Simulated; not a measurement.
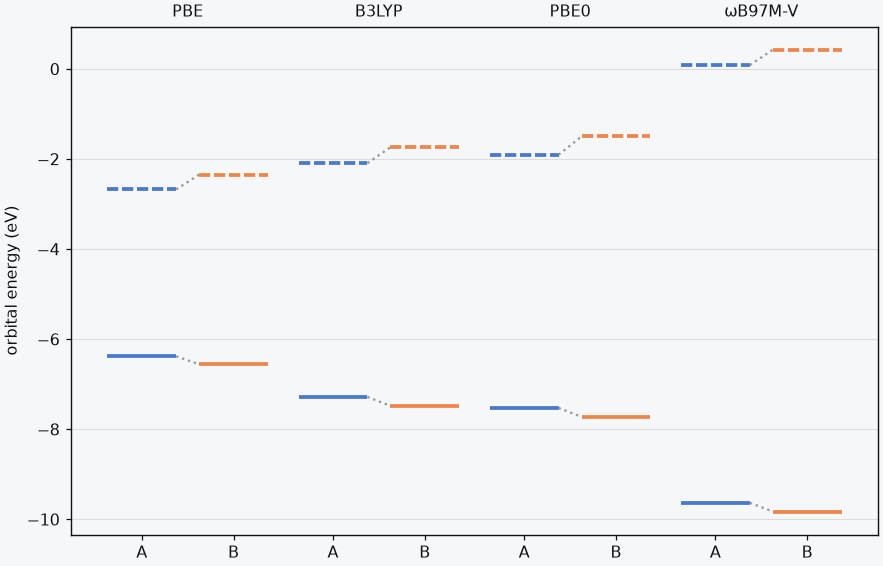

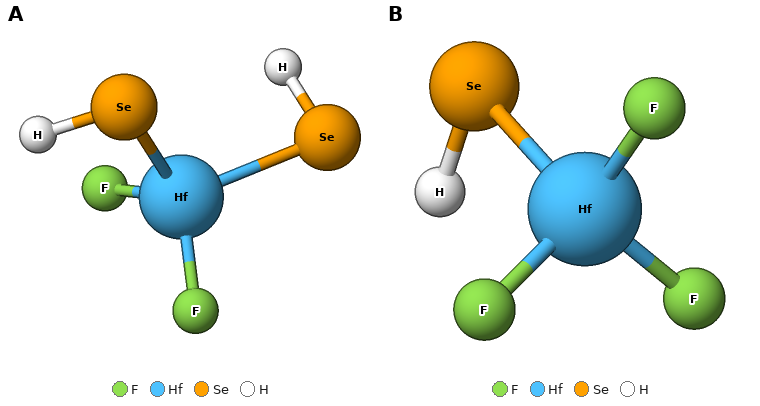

One change: A, HfH₂Se₂F₂ (SMILES [F][Hf]([F])([SeH])[SeH]), becomes B, HfHSeF₃ (SMILES [F][Hf]([F])([F])[SeH]). SeH on Hf is replaced by F. HOMO (solid) and LUMO (dashed) computed in def2-TZVPP at PBE0-D4/def2-TZVP geometries, both minima by their frequencies, gas phase. Empty levels above zero depend strongly on the basis.

What does the change do to HOMO and LUMO?

Answer. PBE: the HOMO falls by 0.18 eV, the LUMO rises by 0.33 eV, and the separation goes from 3.71 to 4.21 eV. B3LYP: the HOMO falls by 0.20 eV, the LUMO rises by 0.35 eV, and the separation goes from 5.19 to 5.74 eV. PBE0: the HOMO falls by 0.20 eV, the LUMO rises by 0.41 eV, and the separation goes from 5.62 to 6.23 eV. ωB97M-V: the HOMO falls by 0.19 eV, the LUMO rises by 0.34 eV, and the separation goes from 9.72 to 10.25 eV.

Do the functionals agree on the effect?

Answer. They agree on the direction for both levels; the HOMO shift lies between −0.20 and −0.18 eV and the LUMO shift between 0.33 and 0.41 eV, while the separations themselves differ by up to 6.0 eV between functionals.

Caveats: core potentials past krypton; spin-orbit coupling is left out, and with Hf it can shift these values.
